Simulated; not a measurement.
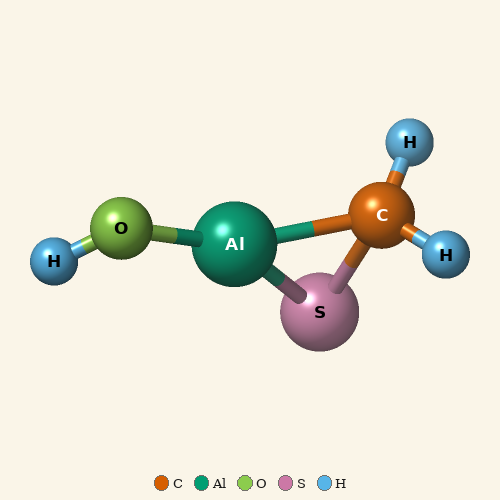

Computed geometry: PBE0-D4/def2-TZVP optimisation. No frequency run is at hand to confirm it as a minimum. Level of theory: RKS PBE0-D4/def2-TZVPP.

Computed properties:

The species is CH₃AlOS.
- HOMO energy (Kohn–Sham orbital): −6.86 eV
- LUMO energy (Kohn–Sham orbital): −1.24 eV
- HOMO–LUMO gap: 5.62 eV
- dispersion correction: −11.4 kJ/mol

The PBE0-D4/def2-TZVPP run behind this (7 atoms in its input) took 2.4 s of wall time on 2 threads of Arm Neoverse V2. The host was shared with other jobs. The program was a development build.
